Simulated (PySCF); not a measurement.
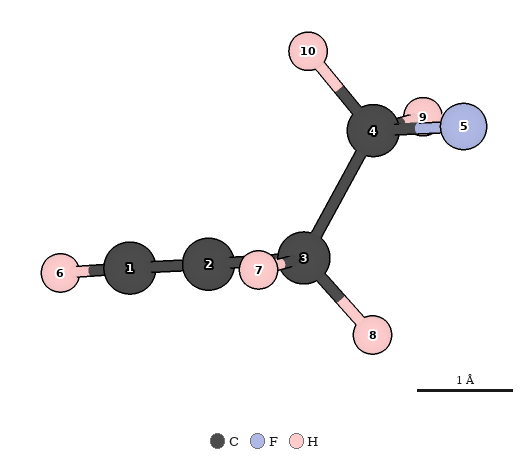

*The structure as given in the input (ball-and-stick view, seen at a tilt; atoms are numbered from 1 in the order of the input).*

Bond lengths as drawn: C–C 1.20 to 1.53 Å, C–F 1.37 Å and C–H 1.05 to 1.09 Å.

# C$_{4}$H$_{5}$F: excited-state calculation

System: C$_{4}$H$_{5}$F, SMILES C#CCCF.
Method: TDDFT PBE0/def2-SVPD, vertical, gas phase, core orbitals frozen in the response (PySCF 2.14.0).

The geometry comes from this level: GFN2-xTB.

Input file:
```
{"job": {"kind": "uv", "xc": "PBE0", "basis": "def2-SVPD", "nstates": 6, "ntriplets": 2}, "charge": 0, "multiplicity": 1}
C      2.250040    -0.389702     0.262210
C      1.129549    -0.325997    -0.151546
C     -0.230537    -0.238248    -0.640300
C     -1.129853     0.446834     0.386477
F     -2.415740     0.517817    -0.091579
H      3.237320    -0.452772     0.610056
H     -0.246445     0.331486    -1.573647
H     -0.612144    -1.242594    -0.844523
H     -1.168641    -0.116047     1.324743
H     -0.804666     1.473878     0.581873
```

The first line tells a small driver script what to run in PySCF; the rest is the geometry in Å.

Run on 1 CPU thread, shared host.

Launched with:
```bash
OMP_NUM_THREADS=1 python <driver script> task.json out
```

Output:
```
coarse grid: 8536 points
cycle   1  E = -254.6530154406  dE =  5.083e-01  |g| = 4.665e-01  |ddm| = 7.321e+00
cycle   2  E = -254.6344707310  dE =  1.854e-02  |g| = 5.937e-01  |ddm| = 2.044e+00
cycle   3  E = -254.6962215840  dE = -6.175e-02  |g| = 9.371e-02  |ddm| = 7.144e-01
cycle   4  E = -254.6976984536  dE = -1.477e-03  |g| = 4.368e-02  |ddm| = 1.545e-01
cycle   5  E = -254.6981133649  dE = -4.149e-04  |g| = 1.709e-02  |ddm| = 7.622e-02
cycle   6  E = -254.6981830963  dE = -6.973e-05  |g| = 2.346e-03  |ddm| = 2.652e-02
cycle   7  E = -254.6981845211  dE = -1.425e-06  |g| = 5.341e-04  |ddm| = 6.444e-03
final grid: 83296 points
cycle   8  E = -254.7350963370  dE = -2.422e-05  |g| = 5.970e-03  |ddm| = 1.089e-01
cycle   9  E = -254.7350924160  dE =  3.921e-06  |g| = 7.700e-03  |ddm| = 1.874e-02
cycle  10  E = -254.7351044292  dE = -1.201e-05  |g| = 1.432e-03  |ddm| = 8.394e-03
cycle  11  E = -254.7351048589  dE = -4.297e-07  |g| = 3.871e-04  |ddm| = 2.175e-03
cycle  12  E = -254.7351048926  dE = -3.371e-08  |g| = 1.259e-04  |ddm| = 5.651e-04
cycle  13  E = -254.7351048961  dE = -3.475e-09  |g| = 1.552e-05  |ddm| = 1.955e-04
cycle  14  E = -254.7351048961  dE = -5.224e-11  |g| = 5.525e-06  |ddm| = 4.097e-05
```

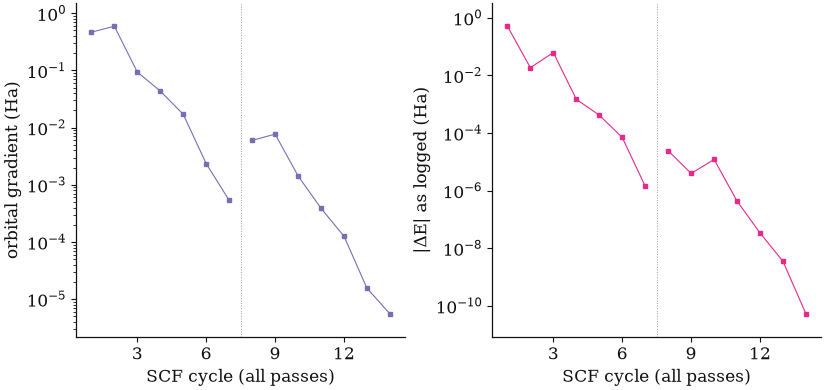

*Convergence of the self-consistent field: orbital gradient and size of the energy change against the SCF cycle. The dotted line marks the change from a coarse to the final integration grid.*

The first 7 cycles use a coarse grid, the final grid takes over at cycle 8, and the field converges after 14 cycles in all.

```
converged SCF energy = -254.7351048961

Static polarisability (au): isotropic 47.502, principal 37.767 40.770 63.969

Singlet excitations
state   eV       nm        f      main configurations
  1   6.7535    183.6   0.00001   H->L 0.36, H->L+1 0.35, H-1->L+2 0.17
  2   7.0459    176.0   0.00452   H->L+2 0.37, H-1->L 0.28, H-1->L+1 0.20
  3   7.0862    175.0   0.00023   H-1->L+2 0.64, H-1->L+1 0.13, H->L 0.11
  4   7.6519    162.0   0.02927   H->L 0.49, H->L+1 0.35
  5   7.6922    161.2   0.04043   H-1->L 0.59, H-1->L+1 0.26
  6   8.4109    147.4   0.00282   H-1->L+3 0.90

Triplet excitations (Tamm-Dancoff, eV): 5.4606 5.9990
```

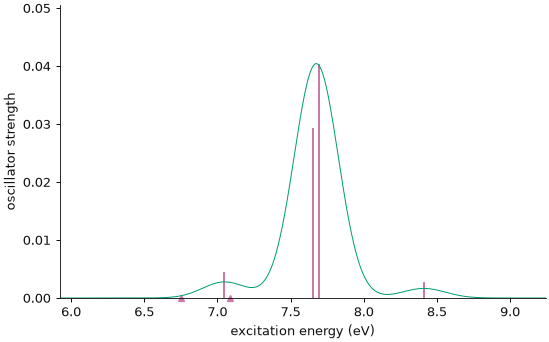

*Computed excitations as sticks (degenerate states added up, dark ones marked on the axis), with a Gaussian envelope of 0.35 eV full width at half maximum, scaled to the tallest.*

Of the 6 states the lowest lies at 6.75 eV (f = 0.000); the strongest line is at 7.69 eV, or 161 nm (f = 0.040).

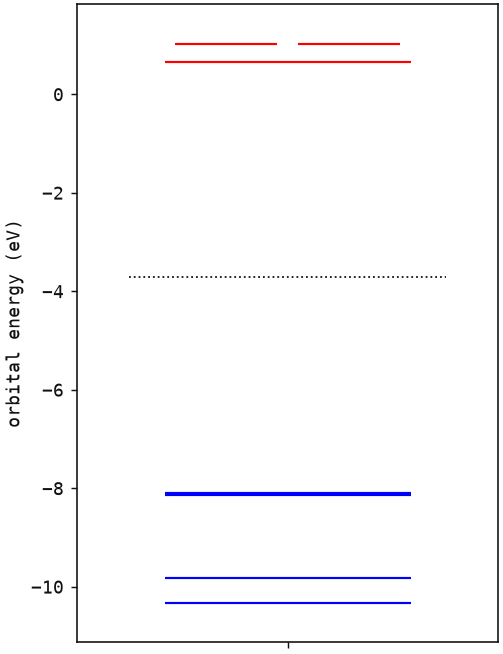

*Orbital energies near the frontier; the dotted line parts filled from empty levels, and levels within 0.02 eV of each other stand side by side.*

Highest filled −8.09 eV, lowest empty 0.65 eV, 8.74 eV apart.

Summary:

| quantity | value |
| --- | --- |
| outcome | converged |
| total energy | −254.735105 hartree |
| HOMO | −8.09 eV |
| LUMO | 0.65 eV |
| dipole moment | 1.25 D |
| mean polarisability | 47.50 a.u. |
| lowest singlet excitation | 6.75 eV |
| wall time | 7.9 s |
| peak memory | 0.57 GiB |

Hardware used: one thread of Arm Neoverse V2. The machine was shared with other jobs.
